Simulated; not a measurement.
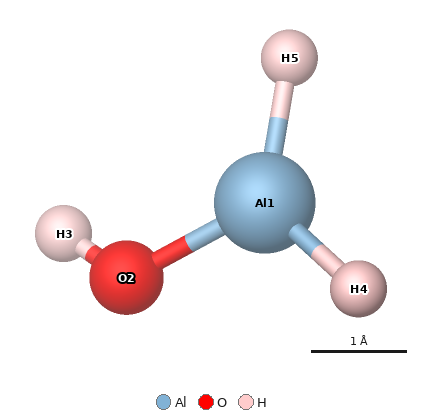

Figure 1. The input geometry (ball-and-stick view, seen at a tilt; atoms are numbered from 1 in the order of the input). Sticks mark near contacts.

AlH3O: molecular dynamics (part 1 of 2)

- system: AlH3O
- method: RKS PBE0/cc-pVDZ

It belongs to a series of runs on one base structure; here: dynamics from the start. Figures and captions count atoms from 1; the log counts them from 0 in places.

### Input
```yaml
crystal:
  periodic: [false, false, false]
  atoms:
    - { symbol: Al, position_ang: [-0.030209, -0.023726, -0.032199] }
    - { symbol: O, position_ang: [-0.025203, -0.123534, 1.69671] }
    - { symbol: H, position_ang: [-0.845829, -0.172279, 2.196485] }
    - { symbol: H, position_ang: [1.405971, 0.048534, -0.700383] }
    - { symbol: H, position_ang: [-1.41423, -0.010395, -0.823513] }
basis:
  gaussian: { orbitals: cc-pVDZ }
hamiltonian:
  xc: pbe0
md:
  timestep: 0.5
  n_steps: 100
  ensemble: nve
  temperature: 500.0
  initial_velocities: maxwell_boltzmann
  seed: 160998
```

Launch command:
```bash
dft run input.yaml --threads 1 --pin off --max-ram 2048MiB --backend cpu --events-out ev --progress --plain --runs-dir out
```

### What the program printed
```
Engine: dft, aarch64-unknown-linux-gnu
Functional definition: PBE0
  parameter a = 0.25
  parameter kappa = 0.804
  parameter beta = 0.06672455060314922
  exchange = (1 - a)*pbe_x(kappa = kappa, mu = beta*pi^2/3) + a*exact_x
  correlation = pbe_c(beta = beta)
501 factors; integrals over basis functions are off by at most 3.0e-4 eV
mean field evaluation 1: about -8683.6257 eV, gradient 5.0e1 eV
mean field evaluation 2: about -8665.4827 eV, gradient 1.0e2 eV
mean field evaluation 4: about -8688.1568 eV, gradient 9.8e-1 eV
mean field evaluation 8: about -8688.1602 eV, gradient 3.0e-3 eV
mean field -8688.16022830 eV, -319.2839993434 hartree, gradient 1.9e-5 eV, S^2 0.000000; 0 other end points of the search recorded, 0 dependent functions left out
the calculation of the forces begins
reference -8688.16025741 eV, -319.2840004131 hartree; 12, 12 occupied and 35, 35 virtual orbitals, 501 factors
md step     0: t =     0.00 fs  T =   500.0 K  F+E_penalty+E_count = -8688.16022830 eV  E_kin = 0.193890 eV  conserved = -8687.96633830 eV  (20 SCF iters)
these checks for a lower state are left out or cut short: starts, cluster_reference, orbital_swaps, neighbouring_geometries, increment
501 factors; integrals over basis functions are off by at most 3.0e-4 eV
mean field evaluation 16: about -8688.1580 eV, gradient 1.5e-2 eV
mean field -8688.15802592 eV, -319.2839184076 hartree, gradient 2.4e-5 eV, S^2 0.000000; 0 other end points of the search recorded, 0 dependent functions left out
the calculation of the forces begins
reference -8688.15805504 eV, -319.2839194776 hartree; 12, 12 occupied and 35, 35 virtual orbitals, 501 factors
md step     1: t =     0.50 fs  T =   494.4 K  F+E_penalty+E_count = -8688.15802592 eV  E_kin = 0.191702 eV  conserved = -8687.96632436 eV  (20 SCF iters)
[... from here on the SCF iterations and repeated set-up lines of each step are left out, up to the last step ...]
md step     2: t =     1.00 fs  T =   478.2 K  F+E_penalty+E_count = -8688.15169391 eV  E_kin = 0.185419 eV  conserved = -8687.96627472 eV  (21 SCF iters)
md step     3: t =     1.50 fs  T =   453.4 K  F+E_penalty+E_count = -8688.14203431 eV  E_kin = 0.175834 eV  conserved = -8687.96620057 eV  (21 SCF iters)
md step     4: t =     2.00 fs  T =   423.2 K  F+E_penalty+E_count = -8688.13023068 eV  E_kin = 0.164113 eV  conserved = -8687.96611784 eV  (20 SCF iters)
md step     5: t =     2.50 fs  T =   390.8 K  F+E_penalty+E_count = -8688.11759940 eV  E_kin = 0.151558 eV  conserved = -8687.96604119 eV  (20 SCF iters)
md step     6: t =     3.00 fs  T =   359.4 K  F+E_penalty+E_count = -8688.10536424 eV  E_kin = 0.139385 eV  conserved = -8687.96597955 eV  (21 SCF iters)
md step     7: t =     3.50 fs  T =   331.6 K  F+E_penalty+E_count = -8688.09451389 eV  E_kin = 0.128577 eV  conserved = -8687.96593676 eV  (20 SCF iters)
md step     8: t =     4.00 fs  T =   309.0 K  F+E_penalty+E_count = -8688.08573742 eV  E_kin = 0.119823 eV  conserved = -8687.96591460 eV  (19 SCF iters)
md step     9: t =     4.50 fs  T =   292.6 K  F+E_penalty+E_count = -8688.07939620 eV  E_kin = 0.113482 eV  conserved = -8687.96591457 eV  (19 SCF iters)
md step    10: t =     5.00 fs  T =   282.5 K  F+E_penalty+E_count = -8688.07550001 eV  E_kin = 0.109562 eV  conserved = -8687.96593776 eV  (20 SCF iters)
md step    11: t =     5.50 fs  T =   277.7 K  F+E_penalty+E_count = -8688.07368878 eV  E_kin = 0.107706 eV  conserved = -8687.96598296 eV  (20 SCF iters)
md step    12: t =     6.00 fs  T =   276.5 K  F+E_penalty+E_count = -8688.07324751 eV  E_kin = 0.107202 eV  conserved = -8687.96604523 eV  (19 SCF iters)
md step    13: t =     6.50 fs  T =   276.1 K  F+E_penalty+E_count = -8688.07318185 eV  E_kin = 0.107067 eV  conserved = -8687.96611509 eV  (20 SCF iters)
md step    14: t =     7.00 fs  T =   273.8 K  F+E_penalty+E_count = -8688.07236549 eV  E_kin = 0.106186 eV  conserved = -8687.96617955 eV  (20 SCF iters)
md step    15: t =     7.50 fs  T =   267.0 K  F+E_penalty+E_count = -8688.06974496 eV  E_kin = 0.103520 eV  conserved = -8687.96622472 eV  (21 SCF iters)
md step    16: t =     8.00 fs  T =   253.6 K  F+E_penalty+E_count = -8688.06456305 eV  E_kin = 0.098324 eV  conserved = -8687.96623912 eV  (20 SCF iters)
md step    17: t =     8.50 fs  T =   232.9 K  F+E_penalty+E_count = -8688.05654445 eV  E_kin = 0.090327 eV  conserved = -8687.96621786 eV  (20 SCF iters)
md step    18: t =     9.00 fs  T =   205.8 K  F+E_penalty+E_count = -8688.04597708 eV  E_kin = 0.079812 eV  conserved = -8687.96616531 eV  (20 SCF iters)
md step    19: t =     9.50 fs  T =   174.2 K  F+E_penalty+E_count = -8688.03364370 eV  E_kin = 0.067548 eV  conserved = -8687.96609537 eV  (21 SCF iters)
md step    20: t =    10.00 fs  T =   140.8 K  F+E_penalty+E_count = -8688.02060809 eV  E_kin = 0.054582 eV  conserved = -8687.96602600 eV  (19 SCF iters)
md step    21: t =    10.50 fs  T =   108.2 K  F+E_penalty+E_count = -8688.00793586 eV  E_kin = 0.041964 eV  conserved = -8687.96597199 eV  (19 SCF iters)
md step    22: t =    11.00 fs  T =    78.7 K  F+E_penalty+E_count = -8687.99646815 eV  E_kin = 0.030530 eV  conserved = -8687.96593795 eV  (19 SCF iters)
md step    23: t =    11.50 fs  T =    53.7 K  F+E_penalty+E_count = -8687.98674570 eV  E_kin = 0.020827 eV  conserved = -8687.96591832 eV  (20 SCF iters)
md step    24: t =    12.00 fs  T =    34.0 K  F+E_penalty+E_count = -8687.97908720 eV  E_kin = 0.013184 eV  conserved = -8687.96590326 eV  (19 SCF iters)
md step    25: t =    12.50 fs  T =    20.2 K  F+E_penalty+E_count = -8687.97373683 eV  E_kin = 0.007851 eV  conserved = -8687.96588598 eV  (20 SCF iters)
md step    26: t =    13.00 fs  T =    13.2 K  F+E_penalty+E_count = -8687.97096734 eV  E_kin = 0.005100 eV  conserved = -8687.96586720 eV  (17 SCF iters)
md step    27: t =    13.50 fs  T =    13.4 K  F+E_penalty+E_count = -8687.97106974 eV  E_kin = 0.005215 eV  conserved = -8687.96585446 eV  (16 SCF iters)
md step    28: t =    14.00 fs  T =    21.6 K  F+E_penalty+E_count = -8687.97423774 eV  E_kin = 0.008380 eV  conserved = -8687.96585779 eV  (17 SCF iters)
md step    29: t =    14.50 fs  T =    37.5 K  F+E_penalty+E_count = -8687.98041301 eV  E_kin = 0.014529 eV  conserved = -8687.96588433 eV  (19 SCF iters)
md step    30: t =    15.00 fs  T =    59.9 K  F+E_penalty+E_count = -8687.98917371 eV  E_kin = 0.023239 eV  conserved = -8687.96593481 eV  (20 SCF iters)
md step    31: t =    15.50 fs  T =    87.0 K  F+E_penalty+E_count = -8687.99972556 eV  E_kin = 0.033723 eV  conserved = -8687.96600220 eV  (20 SCF iters)
md step    32: t =    16.00 fs  T =   115.9 K  F+E_penalty+E_count = -8688.01101412 eV  E_kin = 0.044940 eV  conserved = -8687.96607379 eV  (20 SCF iters)
md step    33: t =    16.50 fs  T =   143.9 K  F+E_penalty+E_count = -8688.02192784 eV  E_kin = 0.055793 eV  conserved = -8687.96613525 eV  (21 SCF iters)
md step    34: t =    17.00 fs  T =   168.5 K  F+E_penalty+E_count = -8688.03152421 eV  E_kin = 0.065349 eV  conserved = -8687.96617542 eV  (21 SCF iters)
md step    35: t =    17.50 fs  T =   188.3 K  F+E_penalty+E_count = -8688.03919908 eV  E_kin = 0.073008 eV  conserved = -8687.96619100 eV  (21 SCF iters)
md step    36: t =    18.00 fs  T =   202.6 K  F+E_penalty+E_count = -8688.04473929 eV  E_kin = 0.078553 eV  conserved = -8687.96618608 eV  (21 SCF iters)
md step    37: t =    18.50 fs  T =   211.7 K  F+E_penalty+E_count = -8688.04826203 eV  E_kin = 0.082094 eV  conserved = -8687.96616758 eV  (21 SCF iters)
md step    38: t =    19.00 fs  T =   216.5 K  F+E_penalty+E_count = -8688.05010660 eV  E_kin = 0.083967 eV  conserved = -8687.96614006 eV  (21 SCF iters)
md step    39: t =    19.50 fs  T =   218.3 K  F+E_penalty+E_count = -8688.05076115 eV  E_kin = 0.084658 eV  conserved = -8687.96610318 eV  (21 SCF iters)
md step    40: t =    20.00 fs  T =   218.7 K  F+E_penalty+E_count = -8688.05086140 eV  E_kin = 0.084807 eV  conserved = -8687.96605453 eV  (20 SCF iters)
md step    41: t =    20.50 fs  T =   219.8 K  F+E_penalty+E_count = -8688.05121944 eV  E_kin = 0.085224 eV  conserved = -8687.96599572 eV  (21 SCF iters)
md step    42: t =    21.00 fs  T =   224.0 K  F+E_penalty+E_count = -8688.05279515 eV  E_kin = 0.086859 eV  conserved = -8687.96593601 eV  (21 SCF iters)
md step    43: t =    21.50 fs  T =   233.8 K  F+E_penalty+E_count = -8688.05655189 eV  E_kin = 0.090661 eV  conserved = -8687.96589096 eV  (20 SCF iters)
md step    44: t =    22.00 fs  T =   251.0 K  F+E_penalty+E_count = -8688.06321514 eV  E_kin = 0.097338 eV  conserved = -8687.96587691 eV  (20 SCF iters)
md step    45: t =    22.50 fs  T =   276.2 K  F+E_penalty+E_count = -8688.07302018 eV  E_kin = 0.107116 eV  conserved = -8687.96590376 eV  (21 SCF iters)
md step    46: t =    23.00 fs  T =   308.4 K  F+E_penalty+E_count = -8688.08555600 eV  E_kin = 0.119586 eV  conserved = -8687.96597043 eV  (20 SCF iters)
md step    47: t =    23.50 fs  T =   344.8 K  F+E_penalty+E_count = -8688.09977693 eV  E_kin = 0.133712 eV  conserved = -8687.96606479 eV  (21 SCF iters)
md step    48: t =    24.00 fs  T =   381.7 K  F+E_penalty+E_count = -8688.11418979 eV  E_kin = 0.148023 eV  conserved = -8687.96616674 eV  (20 SCF iters)
md step    49: t =    24.50 fs  T =   415.0 K  F+E_penalty+E_count = -8688.12716603 eV  E_kin = 0.160912 eV  conserved = -8687.96625415 eV  (21 SCF iters)
md step    50: t =    25.00 fs  T =   440.9 K  F+E_penalty+E_count = -8688.13728705 eV  E_kin = 0.170977 eV  conserved = -8687.96630974 eV  (21 SCF iters)
md step    51: t =    25.50 fs  T =   457.2 K  F+E_penalty+E_count = -8688.14361988 eV  E_kin = 0.177294 eV  conserved = -8687.96632591 eV  (20 SCF iters)
md step    52: t =    26.00 fs  T =   463.0 K  F+E_penalty+E_count = -8688.14584331 eV  E_kin = 0.179537 eV  conserved = -8687.96630655 eV  (21 SCF iters)
md step    53: t =    26.50 fs  T =   458.8 K  F+E_penalty+E_count = -8688.14419587 eV  E_kin = 0.177931 eV  conserved = -8687.96626441 eV  (20 SCF iters)
md step    54: t =    27.00 fs  T =   446.3 K  F+E_penalty+E_count = -8688.13928612 eV  E_kin = 0.173071 eV  conserved = -8687.96621470 eV  (21 SCF iters)
md step    55: t =    27.50 fs  T =   427.3 K  F+E_penalty+E_count = -8688.13186262 eV  E_kin = 0.165695 eV  conserved = -8687.96616787 eV  (20 SCF iters)
md step    56: t =    28.00 fs  T =   403.6 K  F+E_penalty+E_count = -8688.12264967 eV  E_kin = 0.156523 eV  conserved = -8687.96612691 eV  (20 SCF iters)
md step    57: t =    28.50 fs  T =   377.0 K  F+E_penalty+E_count = -8688.11230009 eV  E_kin = 0.146212 eV  conserved = -8687.96608809 eV  (21 SCF iters)
md step    58: t =    29.00 fs  T =   349.2 K  F+E_penalty+E_count = -8688.10144387 eV  E_kin = 0.135397 eV  conserved = -8687.96604656 eV  (21 SCF iters)
md step    59: t =    29.50 fs  T =   321.7 K  F+E_penalty+E_count = -8688.09075409 eV  E_kin = 0.124753 eV  conserved = -8687.96600140 eV  (20 SCF iters)
md step    60: t =    30.00 fs  T =   296.6 K  F+E_penalty+E_count = -8688.08095645 eV  E_kin = 0.114999 eV  conserved = -8687.96595724 eV  (20 SCF iters)
md step    61: t =    30.50 fs  T =   275.5 K  F+E_penalty+E_count = -8688.07275558 eV  E_kin = 0.106833 eV  conserved = -8687.96592252 eV  (19 SCF iters)
md step    62: t =    31.00 fs  T =   259.9 K  F+E_penalty+E_count = -8688.06670254 eV  E_kin = 0.100797 eV  conserved = -8687.96590590 eV  (22 SCF iters)
md step    63: t =    31.50 fs  T =   250.5 K  F+E_penalty+E_count = -8688.06305930 eV  E_kin = 0.097146 eV  conserved = -8687.96591284 eV  (19 SCF iters)
md step    64: t =    32.00 fs  T =   247.0 K  F+E_penalty+E_count = -8688.06171471 eV  E_kin = 0.095771 eV  conserved = -8687.96594329 eV  (19 SCF iters)
md step    65: t =    32.50 fs  T =   248.1 K  F+E_penalty+E_count = -8688.06218746 eV  E_kin = 0.096196 eV  conserved = -8687.96599151 eV  (19 SCF iters)
md step    66: t =    33.00 fs  T =   251.9 K  F+E_penalty+E_count = -8688.06372019 eV  E_kin = 0.097673 eV  conserved = -8687.96604748 eV  (19 SCF iters)
md step    67: t =    33.50 fs  T =   256.2 K  F+E_penalty+E_count = -8688.06543868 eV  E_kin = 0.099338 eV  conserved = -8687.96610045 eV  (20 SCF iters)
md step    68: t =    34.00 fs  T =   258.9 K  F+E_penalty+E_count = -8688.06652514 eV  E_kin = 0.100383 eV  conserved = -8687.96614216 eV  (20 SCF iters)
md step    69: t =    34.50 fs  T =   258.3 K  F+E_penalty+E_count = -8688.06634910 eV  E_kin = 0.100180 eV  conserved = -8687.96616898 eV  (21 SCF iters)
md step    70: t =    35.00 fs  T =   253.6 K  F+E_penalty+E_count = -8688.06451995 eV  E_kin = 0.098337 eV  conserved = -8687.96618251 eV  (22 SCF iters)
md step    71: t =    35.50 fs  T =   244.2 K  F+E_penalty+E_count = -8688.06086415 eV  E_kin = 0.094678 eV  conserved = -8687.96618596 eV  (22 SCF iters)
md step    72: t =    36.00 fs  T =   230.0 K  F+E_penalty+E_count = -8688.05537837 eV  E_kin = 0.089199 eV  conserved = -8687.96617952 eV  (21 SCF iters)
md step    73: t =    36.50 fs  T =   211.6 K  F+E_penalty+E_count = -8688.04822298 eV  E_kin = 0.082064 eV  conserved = -8687.96615898 eV  (21 SCF iters)
md step    74: t =    37.00 fs  T =   190.0 K  F+E_penalty+E_count = -8688.03978260 eV  E_kin = 0.073665 eV  conserved = -8687.96611809 eV  (20 SCF iters)
md step    75: t =    37.50 fs  T =   166.9 K  F+E_penalty+E_count = -8688.03075574 eV  E_kin = 0.064701 eV  conserved = -8687.96605425 eV  (20 SCF iters)
md step    76: t =    38.00 fs  T =   145.0 K  F+E_penalty+E_count = -8688.02218848 eV  E_kin = 0.056215 eV  conserved = -8687.96597372 eV  (20 SCF iters)
md step    77: t =    38.50 fs  T =   127.6 K  F+E_penalty+E_count = -8688.01537601 eV  E_kin = 0.049484 eV  conserved = -8687.96589211 eV  (21 SCF iters)
md step    78: t =    39.00 fs  T =   118.1 K  F+E_penalty+E_count = -8688.01162041 eV  E_kin = 0.045790 eV  conserved = -8687.96583002 eV  (20 SCF iters)
md step    79: t =    39.50 fs  T =   118.9 K  F+E_penalty+E_count = -8688.01190971 eV  E_kin = 0.046104 eV  conserved = -8687.96580614 eV  (20 SCF iters)
md step    80: t =    40.00 fs  T =   131.0 K  F+E_penalty+E_count = -8688.01662722 eV  E_kin = 0.050797 eV  conserved = -8687.96583012 eV  (21 SCF iters)
md step    81: t =    40.50 fs  T =   153.4 K  F+E_penalty+E_count = -8688.02539830 eV  E_kin = 0.059499 eV  conserved = -8687.96589893 eV  (21 SCF iters)
md step    82: t =    41.00 fs  T =   183.4 K  F+E_penalty+E_count = -8688.03713230 eV  E_kin = 0.071135 eV  conserved = -8687.96599752 eV  (20 SCF iters)
md step    83: t =    41.50 fs  T =   217.0 K  F+E_penalty+E_count = -8688.05025141 eV  E_kin = 0.084148 eV  conserved = -8687.96610367 eV  (22 SCF iters)
md step    84: t =    42.00 fs  T =   249.7 K  F+E_penalty+E_count = -8688.06303699 eV  E_kin = 0.096843 eV  conserved = -8687.96619431 eV  (22 SCF iters)
md step    85: t =    42.50 fs  T =   277.8 K  F+E_penalty+E_count = -8688.07399088 eV  E_kin = 0.107739 eV  conserved = -8687.96625234 eV  (22 SCF iters)
md step    86: t =    43.00 fs  T =   298.7 K  F+E_penalty+E_count = -8688.08210552 eV  E_kin = 0.115834 eV  conserved = -8687.96627179 eV  (22 SCF iters)
md step    87: t =    43.50 fs  T =   311.3 K  F+E_penalty+E_count = -8688.08696845 eV  E_kin = 0.120710 eV  conserved = -8687.96625808 eV  (22 SCF iters)
md step    88: t =    44.00 fs  T =   315.8 K  F+E_penalty+E_count = -8688.08869122 eV  E_kin = 0.122467 eV  conserved = -8687.96622433 eV  (22 SCF iters)
md step    89: t =    44.50 fs  T =   313.4 K  F+E_penalty+E_count = -8688.08772088 eV  E_kin = 0.121537 eV  conserved = -8687.96618391 eV  (22 SCF iters)
md step    90: t =    45.00 fs  T =   305.6 K  F+E_penalty+E_count = -8688.08464030 eV  E_kin = 0.118495 eV  conserved = -8687.96614481 eV  (21 SCF iters)
md step    91: t =    45.50 fs  T =   293.8 K  F+E_penalty+E_count = -8688.08004789 eV  E_kin = 0.113941 eV  conserved = -8687.96610720 eV  (21 SCF iters)
```

Run time: the PBE0/cc-pVDZ dynamics run behind this (5 atoms in its input) took 82 s (wall time) on one thread of Arm Neoverse V2, with a peak memory of 0.083 GiB. The host was shared, so the time is rough. The program was a development build.
